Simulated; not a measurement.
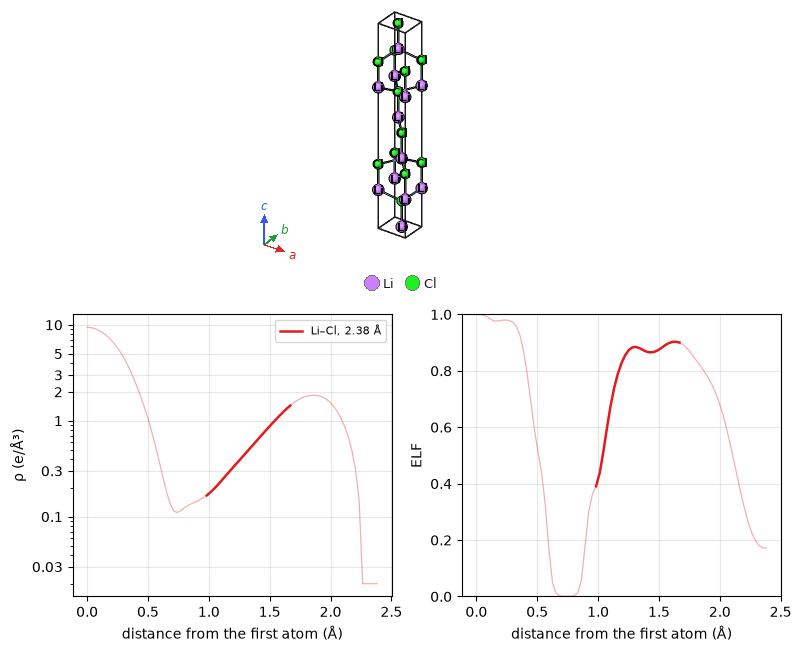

Figure. LiCl. Valence pseudo-density and electron localisation function along straight lines between neighbouring atoms. Thin, pale parts lie inside the atomic spheres. The structure is drawn too.

Space group P6₃mc; a structure generated by program, which may or may not match a known phase.

All numbers below come from DFT PBE, scalar-relativistic, plane waves, PAW.

The density is the valence pseudo-density of a PAW calculation; it isn't the true density close to the nuclei.

```yaml
crystal:
  lattice:
    - [3.90622, 0.00000, 0.00000]
    - [-1.95311, 3.38288, 0.00000]
    - [0.00000, 0.00000, 19.02816]
  atoms:
    - { symbol: Li, position: [0.00000, 0.00000, 0.18757] }
    - { symbol: Li, position: [0.00000, 0.00000, 0.68757] }
    - { symbol: Li, position: [0.33333, 0.66667, 0.52058] }
    - { symbol: Li, position: [0.66667, 0.33333, 0.02058] }
    - { symbol: Li, position: [0.33333, 0.66667, 0.85352] }
    - { symbol: Li, position: [0.66667, 0.33333, 0.35352] }
    - { symbol: Cl, position: [0.00000, 0.00000, 0.31282] }
    - { symbol: Cl, position: [0.00000, 0.00000, 0.81282] }
    - { symbol: Cl, position: [0.33333, 0.66667, 0.97926] }
    - { symbol: Cl, position: [0.66667, 0.33333, 0.47926] }
    - { symbol: Cl, position: [0.33333, 0.66667, 0.64626] }
    - { symbol: Cl, position: [0.66667, 0.33333, 0.14626] }
```

What can be read from the curves?

Li–Cl (2.38 Å): the density is about 0.32 e/Å³ at the midpoint; the ELF peaks at about 0.90 in the valence shell of Cl, 0.7 Å from its nucleus, and falls to about 0 next to Li (an ionic contact with no shared pair).

The PBE single point behind this (12 atoms in its input) took 97 s on one thread of Arm Neoverse V2, with a peak memory of 0.89 GiB. Launch command: `dft run input.yaml --threads 1 --pin off --max-ram 2560MiB --backend cpu --events-out ev --progress --plain --runs-dir out`. The host was shared, so the time is rough. The program was a development build.
